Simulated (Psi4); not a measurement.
Run report: O₂, frequency calculation (part 1 of 4)

The run: frequency calculation of O₂, multiplicity 3. Method and program: B3LYP/cc-pVTZ, UKS, dispersion D3(BJ) (Psi4 1.11).

The geometry was optimised with B3LYP/cc-pVTZ.

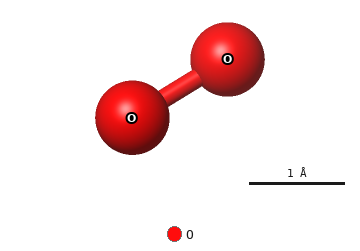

Figure 1. The structure as given in the input (ball-and-stick view, seen at an oblique angle).

The input (o2.inp):
```
memory 1600 mb

molecule molecule1 {
  0 3
  O      0.96996996    -0.20741634     0.55441541
  O     -0.95722754     0.41874252    -0.48746619
  units au
}

set globals {
  basis                      cc-pVTZ
  reference                  uks
  t                          600.0
  rotational_symmetry_number 2
}

freq("b3lyp-d3(bj)")
print_variables()
```

Run on 1 thread of AMD EPYC (Zen 3), 24 GiB of memory available, shared host.

Run as:
```bash
psi4 -n 1 o2.inp o2.out
```

What the program printed:
```
Psi4 1.11 release

         ----------------------------------------------------------
                                   FINDIF
         ----------------------------------------------------------

  Using finite-differences of gradients to determine vibrational frequencies and
  normal modes. Resulting frequencies are only valid at stationary points.
    Generating geometries for use with 3-point formula.
    Displacement size will be 5.00e-03.
    Number of atoms is 2.
    Number of irreps is 8.
    Number of SALCs is 3.
    Translations projected? 1. Rotations projected? 0.
    Index of SALCs per irrep:
      1 :  0
      2 :  1
      3 :  2
      4 :
      5 :
      6 :
      7 :
      8 :
    Number of SALCs per irrep:
      Irrep 1: 1
      Irrep 2: 1
      Irrep 3: 1
      Irrep 4: 0
      Irrep 5: 0
      Irrep 6: 0
      Irrep 7: 0
      Irrep 8: 0
    Number of geometries (including reference) is 5.
    Number of displacements per irrep:
      Irrep 1: 2
      Irrep 2: 1
      Irrep 3: 1
      Irrep 4: 0
      Irrep 5: 0
      Irrep 6: 0
      Irrep 7: 0
      Irrep 8: 0
 5 displacements needed ...

  //>>>>>>>>>>>>>>>>>>>>>>>>>>>>>>>>>>>//
  //    FiniteDifference Computations  //
  //<<<<<<<<<<<<<<<<<<<<<<<<<<<<<<<<<<<//

    -----------------------------------------------------------------------
                               Psi4 1.11 release

    h
    h
    h

    -----------------------------------------------------------------------

    Memory:     1.5 GiB
    Threads:    1
                ecpint, einsums, f̶o̶r̶t̶e̶, gauxc, gcp, g̶d̶m̶a̶, geometric, g̶p̶u̶_̶d̶f̶c̶c̶,
                i̶n̶t̶e̶g̶r̶a̶t̶o̶r̶x̶x̶, i̶p̶i̶, libefp, m̶d̶i̶, m̶p̶2̶d̶, m̶r̶c̶c̶, ooo,
                o̶p̶e̶n̶f̶e̶r̶m̶i̶o̶n̶p̶s̶i̶4̶, pcmsolver, p̶s̶i̶4̶f̶o̶c̶k̶c̶i̶, p̶s̶i̶x̶a̶s̶,
                p̶y̶e̶i̶n̶s̶u̶m̶s̶, r̶e̶s̶p̶, s̶i̶m̶i̶n̶t̶, s̶n̶s̶m̶p̶2̶,
                v̶2̶r̶d̶m̶_̶c̶a̶s̶s̶c̶f̶

gradient() will perform analytic gradient computation.

   => Loading Basis Set <=

    Name: CC-PVTZ
    Role: ORBITAL
    Keyword: BASIS

   => B3LYP-D3(BJ): Empirical Dispersion <=

        s6 =       1.000000
        s8 =       1.988900
        a1 =       0.398100
        a2 =       4.421100

         ---------------------------------------------------------
                                   SCF
                              UKS Reference
                        1 Threads,   1525 MiB Core
         ---------------------------------------------------------

  ==> Geometry <==

    Molecular point group: d2h
    Full point group: D_inf_h

    Geometry (in Bohr), charge = 0, multiplicity = 3:

       Center              X                  Y                   Z               Mass
    ------------   -----------------  -----------------  -----------------  -----------------
         O            1.139263181884     0.000000000000     0.000000000000    15.994914619570
         O           -1.139263181884    -0.000000000000     0.000000000000    15.994914619570

  Running in d2h symmetry.

  Rotational constants: A = ************  B =      1.44989  C =      1.44989 [cm^-1]
  Rotational constants: A = ************  B =  43466.52161  C =  43466.52161 [MHz]
  Nuclear repulsion =   28.088329816026782

  Charge       = 0
  Multiplicity = 3
  Electrons    = 16
  Nalpha       = 9
  Nbeta        = 7

  ==> Algorithm <==

  SCF Algorithm Type is DF.
  DIIS enabled.
  MOM disabled.
  Fractional occupation disabled.
  Guess Type is SAD.
  Energy threshold   = 1.00e-08
  Density threshold  = 1.00e-08
  Integral threshold = 1.00e-12

  ==> Primary Basis <==

  Basis Set: CC-PVTZ
    Blend: CC-PVTZ
    Number of shells: 20
    Number of basis functions: 60
    Number of Cartesian functions: 70
    Spherical Harmonics?: true
    Max angular momentum: 3

  ==> DFT Potential <==

   => LibXC <=

    Version 7.1.2

   => Composite Functional: B3LYP-D3BJ2B <=

    B3LYP-d3bj2b Hyb-GGA Exchange-Correlation Functional

    Deriv               =              1
    GGA                 =           TRUE
    Meta                =          FALSE

    Exchange Hybrid     =           TRUE
    MP2 Hybrid          =          FALSE

   => Exchange Functionals <=

    0.0800   Slater exchange
    0.7200         Becke 88

   => Exact (HF) Exchange <=

    0.2000               HF

   => Correlation Functionals <=

    0.1900   Vosko, Wilk & Nusair (VWN5_RPA)
    0.8100   Lee, Yang & Parr

   => LibXC Density Thresholds  <==

    XC_HYB_GGA_XC_B3LYP:  1.00E-15

   => Molecular Quadrature <=

    Radial Scheme          =       TREUTLER
    Pruning Scheme         =           NONE
    Nuclear Scheme         =       TREUTLER

    Blocking Scheme        =         OCTREE
    BS radius alpha        =              1
    Pruning alpha          =              1
    Radial Points          =             75
    Spherical Points       =            302
    Total Points           =          42400
    Total Blocks           =            384
    Max Points             =            254
    Max Functions          =             60
    Weights Tolerance      =       1.00E-15

   => Loading Basis Set <=

    Name: (CC-PVTZ AUX)
    Role: JKFIT
    Keyword: DF_BASIS_SCF

  ==> Integral Setup <==

  DFHelper Memory: AOs need 0.005 GiB; user supplied 1.048 GiB.
  SCF_SUBTYPE=INCORE selected. In-core MEM_DF algorithm will be used.
  Using in-core AOs.

  ==> MemDFJK: Density-Fitted J/K Matrices <==

    J tasked:                   Yes
    K tasked:                   Yes
    wK tasked:                   No
    Memory [MiB]:              1072
    Algorithm:                 Core
    Schwarz Cutoff:           1E-12
    Mask sparsity (%):       0.0000
    Fitting Condition:        1E-10

   => Auxiliary Basis Set <=

  Basis Set: (CC-PVTZ AUX)
    Blend: CC-PVTZ-JKFIT
    Number of shells: 50
    Number of basis functions: 158
    Number of Cartesian functions: 192
    Spherical Harmonics?: true
    Max angular momentum: 4

  Cached 100.0% of DFT collocation blocks in 0.070 [GiB].

  Minimum eigenvalue in the overlap matrix is 7.6853767142E-03.
  Reciprocal condition number of the overlap matrix is 2.2935129302E-03.
    Using symmetric orthogonalization.

  ==> Pre-Iterations <==

  SCF Guess: Superposition of Atomic Densities via on-the-fly atomic UHF (no occupation information).

   -------------------------
    Irrep   Nso     Nmo
   -------------------------
     Ag        13      13
     B1g        7       7
     B2g        7       7
     B3g        3       3
     Au         3       3
     B1u        7       7
     B2u        7       7
     B3u       13      13
   -------------------------
    Total      60      60
   -------------------------

  ==> Iterations <==

                           Total Energy        Delta E     RMS |[F,P]|

   @DF-UKS iter SAD:  -150.01311557742787   -1.50013e+02   0.00000e+00
   @DF-UKS iter   1:  -150.36218198173134   -3.49066e-01   1.02570e-02 ADIIS/DIIS
   @DF-UKS iter   2:  -150.37508133913519   -1.28994e-02   6.18559e-03 ADIIS/DIIS
   @DF-UKS iter   3:  -150.38112980870167   -6.04847e-03   1.18606e-03 ADIIS/DIIS
   @DF-UKS iter   4:  -150.38138323107867   -2.53422e-04   3.03911e-04 ADIIS/DIIS
   @DF-UKS iter   5:  -150.38140265485808   -1.94238e-05   1.19953e-05 DIIS
   @DF-UKS iter   6:  -150.38140271175283   -5.68947e-08   5.35944e-07 DIIS
   @DF-UKS iter   7:  -150.38140271184420   -9.13758e-11   4.32912e-08 DIIS
   @DF-UKS iter   8:  -150.38140271184457   -3.69482e-13   2.89706e-09 DIIS
  Energy and wave function converged.

  ==> Post-Iterations <==

   Electrons on quadrature grid:
      Nalpha   =    9.0000006978 ; deviation = 6.978e-07
      Nbeta    =    7.0000002095 ; deviation = 2.095e-07
      Ntotal   =   16.0000009073 ; deviation = 9.073e-07

   @Spin Contamination Metric:   8.213088613E-03
   @S^2 Expected:                2.000000000E+00
   @S^2 Observed:                2.008213089E+00
   @S   Expected:                1.000000000E+00
   @S   Observed:                1.000000000E+00

    Orbital Energies [Eh]
    ---------------------

    Alpha Occupied:

       1Ag   -19.290317     1B3u  -19.290111     2Ag    -1.310898
       2B3u   -0.841964     1B1u   -0.568928     1B2u   -0.568928
       3Ag    -0.554400     1B1g   -0.312839     1B2g   -0.312839

    Alpha Virtual:

       3B3u    0.180436     4B3u    0.493657     2B2u    0.496346
       2B1u    0.496346     4Ag     0.548576     2B1g    0.612036
       2B2g    0.612036     5Ag     0.657361     5B3u    1.199821
       1B3g    1.201366     6Ag     1.201366     3B1u    1.285359
       3B2u    1.285359     6B3u    1.598604     1Au     1.598604
       7Ag     2.083136     7B3u    2.126533     3B1g    2.154962
       3B2g    2.154962     4B2u    3.382336     4B1u    3.382336
       8Ag     3.562472     4B1g    3.666600     4B2g    3.666600
       2B3g    4.553800     9Ag     4.553800     5B2u    4.626827
       5B1u    4.626827     8B3u    4.699659    10Ag     4.858288
       6B1u    4.879554     6B2u    4.879554     5B1g    5.121972
       5B2g    5.121972     9B3u    5.661095     2Au     5.661095
      10B3u    5.750936    11Ag     5.987918     3B3g    5.987932
      11B3u    6.209328     3Au     6.209342     6B1g    6.258810
       6B2g    6.258810     7B1u    6.364686     7B2u    6.364686
      12B3u    6.627385    12Ag     6.909410     7B1g    7.170099
       7B2g    7.170099    13Ag     7.547826    13B3u   12.138619

    Beta Occupied:

       1Ag   -19.259876     1B3u  -19.259531     2Ag    -1.254485
       2B3u   -0.753023     3Ag    -0.515678     1B1u   -0.466773
       1B2u   -0.466773

    Beta Virtual:

       1B1g   -0.117690     1B2g   -0.117690     3B3u    0.218599
       4B3u    0.512974     2B2u    0.531566     2B1u    0.531566
       4Ag     0.557908     2B1g    0.653783     2B2g    0.653783
       5Ag     0.679392     5B3u    1.232946     1B3g    1.243686
       6Ag     1.243686     3B1u    1.315291     3B2u    1.315291
       1Au     1.660043     6B3u    1.660043     7Ag     2.114449
       7B3u    2.145916     3B1g    2.191152     3B2g    2.191152
       4B2u    3.457738     4B1u    3.457738     8Ag     3.584073
       4B1g    3.743544     4B2g    3.743544     2B3g    4.594624
       9Ag     4.594624     5B2u    4.659673     5B1u    4.659673
       8B3u    4.735072    10Ag     4.891027     6B1u    4.950582
       6B2u    4.950582     5B1g    5.196962     5B2g    5.196962
       9B3u    5.719281     2Au     5.719282    10B3u    5.793232
      11Ag     6.097752     3B3g    6.097765    11B3u    6.310922
       3Au     6.310936     6B1g    6.319247     6B2g    6.319247
       7B1u    6.421877     7B2u    6.421877    12B3u    6.658310
      12Ag     6.948947     7B1g    7.205660     7B2g    7.205660
      13Ag     7.592076    13B3u   12.181815

    Final Occupation by Irrep:
             Ag   B1g   B2g   B3g    Au   B1u   B2u   B3u
    DOCC [     3,    0,    0,    0,    0,    1,    1,    2 ]
    SOCC [     0,    1,    1,    0,    0,    0,    0,    0 ]
    NA   [     3,    1,    1,    0,    0,    1,    1,    2 ]
    NB   [     3,    0,    0,    0,    0,    1,    1,    2 ]

  @DF-UKS Final Energy:  -150.38140271184457

   => Energetics <=

    Nuclear Repulsion Energy =             28.0883298160267820
    One-Electron Energy =                -262.0174480531254630
    Two-Electron Energy =                  97.3246173175099756
    DFT Exchange-Correlation Energy =     -13.7764462743213993
    Empirical Dispersion Energy =          -0.0004555179344635
    VV10 Nonlocal Energy =                  0.0000000000000000
    Total Energy =                       -150.3814027118445438

  UHF NO Occupations:
  HONO-2 :    1B2u 1.9984918
  HONO-1 :    1B2g 1.0000000
  HONO-0 :    1B1g 1.0000000
  LUNO+0 :    2B1u 0.0015082
  LUNO+1 :    2B2u 0.0015082
  LUNO+2 :    3B3u 0.0007661
  LUNO+3 :    4 Ag 0.0002876

Computation Completed

Properties will be evaluated at   0.000000,   0.000000,   0.000000 [a0]

Properties computed using the SCF density matrix

 Multipole Moments:

 ------------------------------------------------------------------------------------
     Multipole            Electronic (a.u.)      Nuclear  (a.u.)        Total (a.u.)
 ------------------------------------------------------------------------------------

 L = 1.  Multiply by 2.5417464519 to convert [e a0] to [Debye]
 Dipole X            :          0.0000000            0.0000000            0.0000000
 Dipole Y            :          0.0000000            0.0000000            0.0000000
 Dipole Z            :          0.0000000            0.0000000            0.0000000
 Magnitude           :                                                    0.0000000

 ------------------------------------------------------------------------------------

	total time  =          1 seconds =       0.02 minutes

         ------------------------------------------------------------
                                   SCF GRAD
         ------------------------------------------------------------

  ==> Geometry <==

    Molecular point group: d2h
    Full point group: D_inf_h

    Geometry (in Bohr), charge = 0, multiplicity = 3:

       Center              X                  Y                   Z               Mass
    ------------   -----------------  -----------------  -----------------  -----------------
         O            1.139263181884     0.000000000000     0.000000000000    15.994914619570
         O           -1.139263181884    -0.000000000000     0.000000000000    15.994914619570

  Nuclear repulsion =   28.088329816026782

  ==> Basis Set <==

  Basis Set: CC-PVTZ
    Blend: CC-PVTZ
    Number of shells: 20
    Number of basis functions: 60
    Number of Cartesian functions: 70
    Spherical Harmonics?: true
    Max angular momentum: 3

  ==> DFJKGrad: Density-Fitted SCF Gradients <==

    Gradient:                    1
    J tasked:                  Yes
    K tasked:                  Yes
    wK tasked:                  No
    Integrals threads:           1
    Memory [MiB]:             1144
    Schwarz Cutoff:          1E-12
    Fitting Condition:       1E-10

   => Auxiliary Basis Set <=

  Basis Set: (CC-PVTZ AUX)
    Blend: CC-PVTZ-JKFIT
    Number of shells: 50
    Number of basis functions: 158
    Number of Cartesian functions: 192
    Spherical Harmonics?: true
    Max angular momentum: 4

   => Molecular Quadrature <=

    Radial Scheme          =       TREUTLER
    Pruning Scheme         =           NONE
    Nuclear Scheme         =       TREUTLER

    Blocking Scheme        =         OCTREE
    BS radius alpha        =              1
    Pruning alpha          =              1
    Radial Points          =             75
    Spherical Points       =            302
    Total Points           =          42400
    Total Blocks           =            384
    Max Points             =            254
    Max Functions          =             60
    Weights Tolerance      =       1.00E-15

  -Total Gradient:
     Atom            X                  Y                   Z
    ------   -----------------  -----------------  -----------------
       1       -0.000134635358    -0.000000000000     0.000000000000
       2        0.000134635358     0.000000000000     0.000000000000

	total time  =          1 seconds =       0.02 minutes

    Psi4 run time: 0:00:02.17

    -----------------------------------------------------------------------
                               Psi4 1.11 release

    h
    h
    h

    -----------------------------------------------------------------------

    Memory:     1.5 GiB
    Threads:    1
                ecpint, einsums, f̶o̶r̶t̶e̶, gauxc, gcp, g̶d̶m̶a̶, geometric, g̶p̶u̶_̶d̶f̶c̶c̶,
                i̶n̶t̶e̶g̶r̶a̶t̶o̶r̶x̶x̶, i̶p̶i̶, libefp, m̶d̶i̶, m̶p̶2̶d̶, m̶r̶c̶c̶, ooo,
                o̶p̶e̶n̶f̶e̶r̶m̶i̶o̶n̶p̶s̶i̶4̶, pcmsolver, p̶s̶i̶4̶f̶o̶c̶k̶c̶i̶, p̶s̶i̶x̶a̶s̶,
                p̶y̶e̶i̶n̶s̶u̶m̶s̶, r̶e̶s̶p̶, s̶i̶m̶i̶n̶t̶, s̶n̶s̶m̶p̶2̶,
                v̶2̶r̶d̶m̶_̶c̶a̶s̶s̶c̶f̶

gradient() will perform analytic gradient computation.

  ==> Geometry <==

    Molecular point group: d2h
    Full point group: D_inf_h

    Geometry (in Bohr), charge = 0, multiplicity = 3:

       Center              X                  Y                   Z               Mass
    ------------   -----------------  -----------------  -----------------  -----------------
         O            1.138379157908     0.000000000000     0.000000000000    15.994914619570
         O           -1.138379157908    -0.000000000000     0.000000000000    15.994914619570

  Running in d2h symmetry.

  Rotational constants: A = ************  B =      1.45214  C =      1.45214 [cm^-1]
  Rotational constants: A = ************  B =  43534.05687  C =  43534.05687 [MHz]
  Nuclear repulsion =   28.110142194446730

  Charge       = 0
  Multiplicity = 3
  Electrons    = 16
  Nalpha       = 9
  Nbeta        = 7

   => Molecular Quadrature <=

    Radial Scheme          =       TREUTLER
    Pruning Scheme         =           NONE
    Nuclear Scheme         =       TREUTLER

    Blocking Scheme        =         OCTREE
    BS radius alpha        =              1
    Pruning alpha          =              1
    Radial Points          =             75
    Spherical Points       =            302
    Total Points           =          42398
    Total Blocks           =            384
    Max Points             =            254
    Max Functions          =             60
    Weights Tolerance      =       1.00E-15

   => Auxiliary Basis Set <=

  Basis Set: (CC-PVTZ AUX)
    Blend: CC-PVTZ-JKFIT
    Number of shells: 50
    Number of basis functions: 158
    Number of Cartesian functions: 192
    Spherical Harmonics?: true
    Max angular momentum: 4
```

Cost: the Psi4 run behind this (2 atoms in its input) took 12 s (wall time) on one thread of AMD EPYC 7B13 (Zen 3). The machine was shared with other jobs, which can slow a run.
